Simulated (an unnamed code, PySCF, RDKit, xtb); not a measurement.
# Which structure has the formula C2H5CuOSi?, part 2 of 3

Task: start from the formula C2H5CuOSi, draw up candidate structures, narrow them down in stages, and characterise the one that lies lowest at 298.15 K.

xtb, the unnamed code and PySCF; isolated molecules. Earlier steps stand in the parts before.

### 7 Ranking at PBE-D3(BJ)/def2-SVP

| label | spin | r2SCAN-D4/def2-SVP (kcal/mol) | PBE-D3(BJ)/def2-SVP, relaxed (kcal/mol) | time |
| --- | --- | --- | --- | --- |
| c657b | singlet | 0.0 | 0.0 | 15 s |
| c657a | singlet | 0.6 | 0.7 | 37 s |
| c875 | singlet | 7.7 | 6.4 | 36 s |

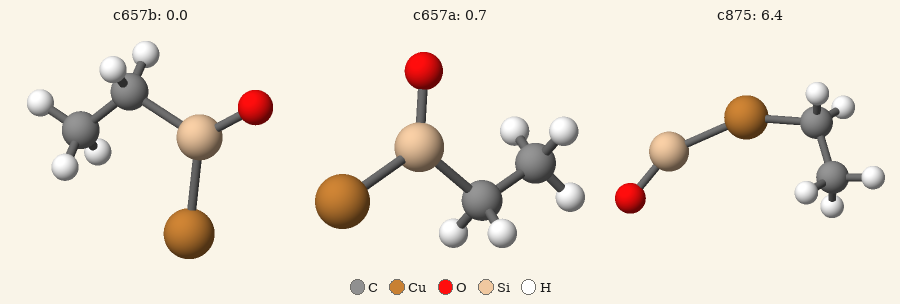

The relaxed structures, with energies at PBE-D3(BJ)/def2-SVP in kcal/mol.

### 8 Are they minima? Harmonic frequencies

The lowest few in one piece go on as finalists. Harmonic vibrations at PBE-D3(BJ)/def2-SVP test each finalist and give the zero-point energy and the thermal terms. The first, c657b:

Contents of input.yaml:

```yaml
crystal:
  periodic: [false, false, false]
  atoms:
    - {symbol: C, position_ang: [0.871475, 2.010796, -1.438461]}
    - {symbol: C, position_ang: [0.194333, 1.530631, -0.155736]}
    - {symbol: Cu, position_ang: [-1.963635, 0.626366, -2.625274]}
    - {symbol: O, position_ang: [-2.352358, 0.089552, 0.691661]}
    - {symbol: Si, position_ang: [-1.482737, 0.668314, -0.470712]}
    - {symbol: H, position_ang: [1.071630, 1.168261, -2.134183]}
    - {symbol: H, position_ang: [0.233471, 2.733534, -1.990470]}
    - {symbol: H, position_ang: [1.840604, 2.511129, -1.235001]}
    - {symbol: H, position_ang: [0.819958, 0.802189, 0.405602]}
    - {symbol: H, position_ang: [-0.012301, 2.364776, 0.550558]}
basis:
  gaussian:
    orbitals: def2-SVP
hamiltonian:
  xc: pbe
  dispersion: d3bj
scf:
  lower_state_search: off
phonons: {}
```

Command:

```
dft run input.yaml --threads 2 --pin off --max-ram 4350MiB --events-out events.jsonl --progress --plain --runs-dir runs
```

Log, cut to the lines that bear on the results:

```text
Warning: RAYON_NUM_THREADS=2 ignored (pool sized by the plan → 2); use --threads N
Functional definition: PBE
  name "PBE"
[...]
1329 factors; their error is unknown
[...]
mean field -56693.33400293 eV, -2083.4415964858 hartree, gradient 9.0e-7 eV, S^2 0.000000; 0 other end points of the search recorded, 0 dependent functions left out
[...]
reference -56693.33405070 eV, -2083.4415982411 hartree; 34, 34 occupied and 82, 82 virtual orbitals, 1329 factors
[...]
1329 factors; their error is unknown
[...]
WARN: phonons: modes at or below zero, which the zero-point energy, F, S and C_V leave out: 1, the lowest at -28.05 cm⁻¹. A minimum has none, and a first-order saddle one
[...]
Atom 8 at     0.819958     0.802189     0.405602 Å, force    -0.000425    -0.000464    -0.000138 eV/Å
Atom 9 at    -0.012301     2.364776     0.550558 Å, force     0.000434    -0.000226    -0.000588 eV/Å
Dipole moment:     0.416630     0.309509    -0.881048 e Å
Vibrations: -28.05 89.30 139.80 196.92 235.58 285.27 367.41 604.94 619.80 887.94 921.37 1025.85 1129.65 1160.32 1188.02 1338.18 1362.21 1410.86 1416.75 2956.95 2974.19 3024.83 3040.35 3048.29 cm⁻¹, zero-point energy 1.824105 eV
Checks for a lower state left out: stability, starts, cluster_reference, orbital_swaps, neighbouring_geometries, increment
```

Run time: 1.7 min. Hardware: 2 threads of Arm Neoverse V1, shared host.

### 9 c657b is a saddle point: moving off it

The lowest mode of c657b is imaginary, 28i cm⁻¹. The structure is pushed 0.25 Å along it and relaxed again.

Contents of input.yaml:

```yaml
basis:
  gaussian:
    orbitals: def2-SVP
crystal:
  periodic: [false, false, false]
  atoms:
    - {symbol: C, position_ang: [0.897178, 1.957728, -1.447545]}
    - {symbol: C, position_ang: [0.161887, 1.591193, -0.146240]}
    - {symbol: Cu, position_ang: [-1.963990, 0.634736, -2.631715]}
    - {symbol: O, position_ang: [-2.327148, 0.049499, 0.685545]}
    - {symbol: Si, position_ang: [-1.475504, 0.671393, -0.470295]}
    - {symbol: H, position_ang: [1.237488, 1.025984, -2.014936]}
    - {symbol: H, position_ang: [0.242258, 2.541414, -2.152596]}
    - {symbol: H, position_ang: [1.802980, 2.578354, -1.224929]}
    - {symbol: H, position_ang: [0.767482, 0.933499, 0.528809]}
    - {symbol: H, position_ang: [-0.112401, 2.496942, 0.453371]}
hamiltonian:
  xc: pbe
  dispersion: d3bj
scf:
  lower_state_search: off
relax:
  f_tol: 0.003
```

Command:

```
dft run input.yaml --threads 2 --pin off --max-ram 4350MiB --events-out events.jsonl --progress --plain --runs-dir runs
```

Log, cut to the lines that bear on the results:

```text
Warning: RAYON_NUM_THREADS=2 ignored (pool sized by the plan → 2); use --threads N
[...]
[... 2 set-up lines as earlier in the session ...]
[...]
1329 factors; their error is unknown
[...]
mean field -56693.30666155 eV, -2083.4405917086 hartree, gradient 1.0e-6 eV, S^2 0.000000; 0 other end points of the search recorded, 0 dependent functions left out
[...]
reference -56693.30670947 eV, -2083.4405934694 hartree; 34, 34 occupied and 82, 82 virtual orbitals, 1329 factors
[...]
Atom 6 at     0.261709     2.403098    -2.193522 Å, force     0.000120     0.000424     0.000042 eV/Å
Atom 7 at     1.773047     2.610587    -1.255062 Å, force     0.000662     0.000309     0.000061 eV/Å
Atom 8 at     0.745776     0.997849     0.565339 Å, force     0.000022    -0.000353     0.000519 eV/Å
Atom 9 at    -0.142347     2.527456     0.384206 Å, force    -0.000305     0.000233    -0.000094 eV/Å
Dipole moment:     0.348729     0.421647    -0.862561 e Å
Checks for a lower state left out: stability, starts, cluster_reference, orbital_swaps, neighbouring_geometries, increment
```

Run time: 31 s. Hardware: 2 threads of Arm Neoverse V1, shared host.

The energy changes by -0.03 kcal/mol.

### 10 Zero-point energy and free-energy terms

At 298.15 K and 1 atm, ideal gas, rigid rotor and harmonic oscillator:

| label | SMILES | spin | point group | lowest mode (cm⁻¹) | zero-point (kcal/mol) | G − E (kcal/mol) |
| --- | --- | --- | --- | --- | --- | --- |
| c657b | CC[Si](=O)[Cu] | singlet | C1 | 34 | 42.1 | 20.5 |
| c657a | CC[Si](=O)[Cu] | singlet | Cs | 43 | 42.2 | 21.1 |
| c875 | [CH3][CH2][Cu][Si][O] ‡ | singlet | C1 | 9 | 41.3 | 18.6 |

Chiral structures get −RT ln 2 for their mirror image.

‡ marks the bonded skeleton alone, with all bonds drawn single: no Lewis structure was assigned that passes a check against the bond lengths.

### 11 Last filter: a higher level

Single points at CCSD(T)/def2-SVP + MP2/def2-TZVPP - MP2/def2-SVP on the refined geometries decide the order.

c657b, CCSD(T)/def2-SVP:

Contents of input.yaml:

```yaml
basis:
  gaussian: {orbitals: def2-SVP}
crystal:
  periodic: [false, false, false]
  atoms:
    - symbol: C
      position_ang: [0.923158, 1.921753, -1.438406]
    - symbol: C
      position_ang: [0.155208, 1.600437, -0.157020]
    - symbol: Cu
      position_ang: [-2.079380, 0.824233, -2.596837]
    - symbol: O
      position_ang: [-2.255310, -0.078268, 0.658897]
    - symbol: Si
      position_ang: [-1.482876, 0.668440, -0.475970]
    - symbol: H
      position_ang: [1.331244, 1.005157, -1.912156]
    - symbol: H
      position_ang: [0.261709, 2.403098, -2.193522]
    - symbol: H
      position_ang: [1.773047, 2.610587, -1.255062]
    - symbol: H
      position_ang: [0.745776, 0.997849, 0.565339]
    - symbol: H
      position_ang: [-0.142347, 2.527456, 0.384206]
correlation: {method: ccsd_t, frozen_orbitals: {O: 1, H: 0, Cu: 5, C: 1, Si: 5}}
total_charge: 0
```

Command:

```
dft run input.yaml --threads 2 --pin off --max-ram 4350MiB --events-out events.jsonl --progress --plain --runs-dir runs
```

Log, cut to the lines that bear on the results:

```text
Warning: RAYON_NUM_THREADS=2 ignored (pool sized by the plan → 2); use --threads N
Functional definition: HF
  name "HF"
[...]
1195 factors; integrals over basis functions are off by at most 9.9e-4 eV
[...]
mean field -56624.73024380 eV, -2080.9204548391 hartree, gradient 2.8e-6 eV, S^2 0.000000; 1 other end points of the search recorded, 0 dependent functions left out
13 core orbitals not correlated, not the lowest: weight in the atoms' cores, before any rotation towards them, 1.000 or more for the frozen orbitals, at most 0.000 for the correlated occupied ones
reference -56624.73024380 eV, -2080.9204548391 hartree; 21, 21 occupied and 82, 82 virtual orbitals, 1195 factors
second order -26.21608707 eV of doubles, -0.00000000 eV of singles
cycle   1  -24.50717322 eV  change     1.7e0 eV  update   2.2e-1
[...]
cycle  16  -25.94056257 eV  change   -2.8e-5 eV  update   1.0e-5
perturbative correction -1.08974111 eV, -0.0400472473 hartree
Total energy: -56651.76054749 eV, -2081.9138001777 hartree
```

It took 31 s on 2 threads of Arm Neoverse V1, shared host.

### 12 c657b at MP2/def2-TZVPP

Contents of input.yaml:

```yaml
crystal:
  periodic: [false, false, false]
  atoms:
    - {symbol: C, position_ang: [0.923158, 1.921753, -1.438406]}
    - {symbol: C, position_ang: [0.155208, 1.600437, -0.157020]}
    - {symbol: Cu, position_ang: [-2.079380, 0.824233, -2.596837]}
    - {symbol: O, position_ang: [-2.255310, -0.078268, 0.658897]}
    - {symbol: Si, position_ang: [-1.482876, 0.668440, -0.475970]}
    - {symbol: H, position_ang: [1.331244, 1.005157, -1.912156]}
    - {symbol: H, position_ang: [0.261709, 2.403098, -2.193522]}
    - {symbol: H, position_ang: [1.773047, 2.610587, -1.255062]}
    - {symbol: H, position_ang: [0.745776, 0.997849, 0.565339]}
    - {symbol: H, position_ang: [-0.142347, 2.527456, 0.384206]}
basis:
  gaussian:
    orbitals: def2-TZVPP
correlation:
  method: mp2
  frozen_orbitals: {O: 1, H: 0, Cu: 5, C: 1, Si: 5}
```

Command:

```
dft run input.yaml --threads 2 --pin off --max-ram 4350MiB --events-out events.jsonl --progress --plain --runs-dir runs
```

Log, cut to the lines that bear on the results:

```text
Warning: RAYON_NUM_THREADS=2 ignored (pool sized by the plan → 2); use --threads N
[... 2 set-up lines as earlier in the session ...]
[...]
1656 factors; integrals over basis functions are off by at most 9.3e-4 eV
[...]
mean field -56638.96139104 eV, -2081.4434398537 hartree, gradient 2.6e-6 eV, S^2 0.000000; 0 other end points of the search recorded, 0 dependent functions left out
13 core orbitals not correlated, not the lowest: weight in the atoms' cores, before any rotation towards them, 1.000 or more for the frozen orbitals, at most 0.000 for the correlated occupied ones
reference -56638.96139104 eV, -2081.4434398537 hartree; 21, 21 occupied and 235, 235 virtual orbitals, 1656 factors
second order -42.89376921 eV of doubles, -0.00000000 eV of singles
Total energy: -56681.85516024 eV, -2083.0197567976 hartree
```

It took 11 s on 2 threads of Arm Neoverse V1, shared host; peak memory 0.74 GiB.

### 13 c657a at CCSD(T)/def2-SVP

Contents of input.yaml:

```yaml
basis:
  gaussian: {orbitals: def2-SVP}
crystal:
  periodic: [false, false, false]
  atoms:
    - symbol: C
      position_ang: [-0.601131, -1.650296, -0.455536]
    - symbol: C
      position_ang: [-1.297545, -0.321392, -0.755372]
    - symbol: Cu
      position_ang: [-1.214011, 2.920941, -1.981554]
    - symbol: O
      position_ang: [1.310716, 0.727951, -1.864480]
    - symbol: Si
      position_ang: [-0.196292, 1.011003, -1.553632]
    - symbol: H
      position_ang: [0.253500, -1.510898, 0.235516]
    - symbol: H
      position_ang: [-1.300616, -2.377115, 0.007313]
    - symbol: H
      position_ang: [-0.192785, -2.108781, -1.377727]
    - symbol: H
      position_ang: [-1.724047, 0.150403, 0.160059]
    - symbol: H
      position_ang: [-2.167348, -0.443193, -1.441729]
correlation: {method: ccsd_t, frozen_orbitals: {O: 1, H: 0, Cu: 5, C: 1, Si: 5}}
```

Command:

```
dft run input.yaml --threads 2 --pin off --max-ram 4350MiB --events-out events.jsonl --progress --plain --runs-dir runs
```

Log, cut to the lines that bear on the results:

```text
Warning: RAYON_NUM_THREADS=2 ignored (pool sized by the plan → 2); use --threads N
[... 2 set-up lines as earlier in the session ...]
[...]
1196 factors; integrals over basis functions are off by at most 8.7e-4 eV
[...]
mean field -56624.79511934 eV, -2080.9228389712 hartree, gradient 2.7e-6 eV, S^2 0.000000; 1 other end points of the search recorded, 0 dependent functions left out
13 core orbitals not correlated, not the lowest: weight in the atoms' cores, before any rotation towards them, 1.000 or more for the frozen orbitals, at most 0.000 for the correlated occupied ones
reference -56624.79511934 eV, -2080.9228389712 hartree; 21, 21 occupied and 82, 82 virtual orbitals, 1196 factors
second order -26.14590995 eV of doubles, -0.00000000 eV of singles
cycle   1  -24.46357358 eV  change     1.7e0 eV  update   2.1e-1
[...]
cycle  16  -25.88391751 eV  change   -2.9e-5 eV  update   9.3e-6
perturbative correction -1.07819926 eV, -0.0396230919 hartree
Total energy: -56651.75723611 eV, -2081.9136784869 hartree
```

It took 32 s on 2 threads of Arm Neoverse V1, shared host.

### 14 The ranking

Energies in kcal/mol from c657b; G adds the thermal terms to the CCSD(T)/def2-SVP + MP2/def2-TZVPP - MP2/def2-SVP energy. The columns left of the relaxed level are at the tight-binding geometries.

| label | SMILES | spin | GFN2-xTB | HF/STO-3G | r2SCAN-D4/def2-SVP | PBE-D3(BJ)/def2-SVP | HF/def2-SVP | MP2/def2-SVP | CCSD(T)/def2-SVP + MP2/def2-TZVPP - MP2/def2-SVP | G | share at equilibrium | T1 |
| --- | --- | --- | --- | --- | --- | --- | --- | --- | --- | --- | --- | --- |
| c657b | CC[Si](=O)[Cu] | singlet | 0.0 | 0.0 | 0.0 | 0.0 | 0.0 | 0.0 | 0.0 | 0.0 | 50.6 % | 0.027 |
| c657a | CC[Si](=O)[Cu] | singlet | 0.6 | -0.1 | 0.6 | 0.7 | -1.5 | 0.1 | -0.6 | 0.0 | 49.4 % | 0.026 |
| c875 | [CH3][CH2][Cu][Si][O] ‡ | singlet | -14.9 | 17.3 | 7.7 | 6.4 | 29.2 | 2.8 | 9.3 | 7.4 | < 0.1 % | 0.029 |

‡ marks the bonded skeleton alone, with all bonds drawn single: no Lewis structure was assigned that passes a check against the bond lengths.

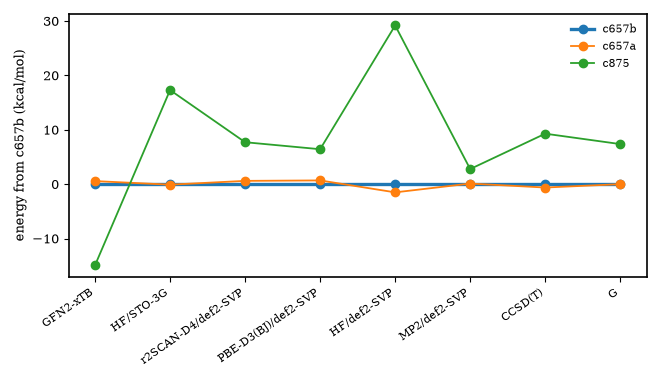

The finalists at each level, measured from c657b.

Lowest found: c657b, `CC[Si](=O)[Cu]`, a singlet of point group C1. Bond lengths: C1–C2 1.528 Å, C2–Si5 1.911 Å, Cu3–Si5 2.209 Å, O4–Si5 1.563 Å, C1–H6 1.110 Å, C1–H7 1.113 Å, C1–H8 1.109 Å, C2–H9 1.111 Å, C2–H10 1.114 Å. Some angles: C1–C2–Si5 113.2°, C2–Si5–Cu3 110.9°, C2–Si5–O4 122.4°, Cu3–Si5–O4 126.7°, C1–C2–H9 113.1°, C1–C2–H10 111.5°, Si5–C2–H9 107.4°, Si5–C2–H10 104.9°, C2–C1–H6 111.7°, C2–C1–H7 111.2°.

```xyz
10

C     0.9232    1.9218   -1.4384
C     0.1552    1.6004   -0.1570
Cu   -2.0794    0.8242   -2.5968
O    -2.2553   -0.0783    0.6589
Si   -1.4829    0.6684   -0.4760
H     1.3312    1.0052   -1.9122
H     0.2617    2.4031   -2.1935
H     1.7730    2.6106   -1.2551
H     0.7458    0.9978    0.5653
H    -0.1423    2.5275    0.3842
```

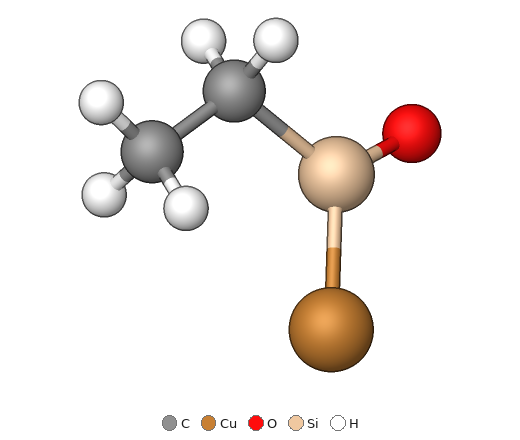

The lowest structure found, seen from a chosen angle (carbon grey, copper orange, oxygen red, silicon light orange, hydrogen white).

### 15 Density, orbitals and dipole (PBE0/def2-TZVPD)

Contents of input.yaml:

```yaml
crystal:
  periodic: [false, false, false]
  atoms:
    - {symbol: C, position_ang: [0.923158, 1.921753, -1.438406]}
    - {symbol: C, position_ang: [0.155208, 1.600437, -0.157020]}
    - {symbol: Cu, position_ang: [-2.079380, 0.824233, -2.596837]}
    - {symbol: O, position_ang: [-2.255310, -0.078268, 0.658897]}
    - {symbol: Si, position_ang: [-1.482876, 0.668440, -0.475970]}
    - {symbol: H, position_ang: [1.331244, 1.005157, -1.912156]}
    - {symbol: H, position_ang: [0.261709, 2.403098, -2.193522]}
    - {symbol: H, position_ang: [1.773047, 2.610587, -1.255062]}
    - {symbol: H, position_ang: [0.745776, 0.997849, 0.565339]}
    - {symbol: H, position_ang: [-0.142347, 2.527456, 0.384206]}
basis:
  gaussian:
    orbitals: def2-TZVPD
hamiltonian:
  xc: {name: PBE0}
output: {forces: true, orbitals: {seedname: orbitals}}
```

Command:

```
dft run input.yaml --threads 2 --pin off --max-ram 4350MiB --events-out events.jsonl --progress --plain --runs-dir runs
```

Log, cut to the lines that bear on the results:

```text
Warning: RAYON_NUM_THREADS=2 ignored (pool sized by the plan → 2); use --threads N
Functional definition: PBE0
  name "PBE0"
[...]
1631 factors; their error is unknown
[...]
mean field -56708.78325793 eV, -2084.0093461351 hartree, gradient 3.3e-5 eV, S^2 0.000000; 0 other end points of the search recorded, 0 dependent functions left out
[...]
reference -56708.78330276 eV, -2084.0093477826 hartree; 34, 34 occupied and 216, 216 virtual orbitals, 1631 factors
[...]
Atom 5 at     1.331244     1.005157    -1.912156 Å, force    -0.183475     0.427642     0.244479 eV/Å
Atom 6 at     0.261709     2.403098    -2.193522 Å, force     0.338822    -0.191271     0.364566 eV/Å
Atom 7 at     1.773047     2.610587    -1.255062 Å, force    -0.419040    -0.330860    -0.075961 eV/Å
Atom 8 at     0.745776     0.997849     0.565339 Å, force    -0.247186     0.296401    -0.364149 eV/Å
Atom 9 at    -0.142347     2.527456     0.384206 Å, force     0.164686    -0.406636    -0.257569 eV/Å
Dipole moment:     0.396920     0.501627    -1.090180 e Å
```

Wall time 15 s (2 threads of Arm Neoverse V1, shared host); peak memory 0.84 GiB.

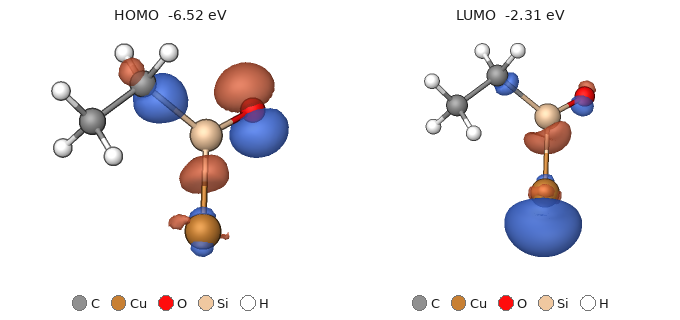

Frontier orbitals of this run, surfaces at ±0.2 Å^-3/2.

(Continued in part 3 of 3.)
